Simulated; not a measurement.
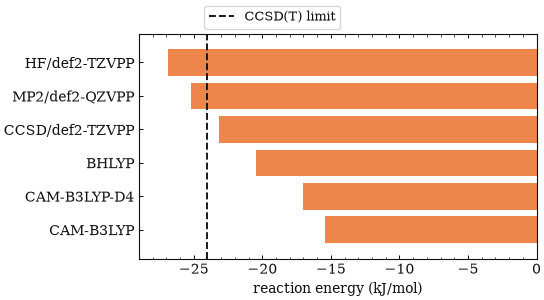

Electronic reaction energy of Si₂H₂Cl₂F₂ (F[SiH](F)[SiH](Cl)Cl) + BGeH₃F₂ (F[BH][GeH2][F]) → Si₂HCl₂F₃ (F[Si](F)(F)[SiH](Cl)Cl) + BGeH₄F ([BH2][GeH2][F]) (SMILES in brackets) at several levels (functionals in def2-TZVPP unless a basis is named), isolated molecules at PBE0-D4 triple-zeta geometries, minima by their frequencies, no zero-point or thermal terms. The line is frozen-core CCSD(T) at the basis limit (MP2 extrapolated from triple and quadruple zeta, plus CCSD(T) less MP2 in a smaller set). No dispersion term is added to BHLYP and CAM-B3LYP. The distance of MP2/def2-QZVPP and CCSD/def2-TZVPP to the limit includes basis error.

Question: Which level comes closest to the line (CCSD(T) limit), and which misses most?

Answer: Closest CCSD/def2-TZVPP (−23.1 kJ/mol), against −24.1 kJ/mol; farthest CAM-B3LYP (−15.4 kJ/mol).

Question: What range do the values span, the line included?

Answer: From −26.9 kJ/mol (HF/def2-TZVPP) to −15.4 kJ/mol (CAM-B3LYP).

Caveats: no scalar relativity up to krypton; outer-core shells are correlated without core-valence functions, which makes the correlated values less sure; one conformer of each flexible molecule.
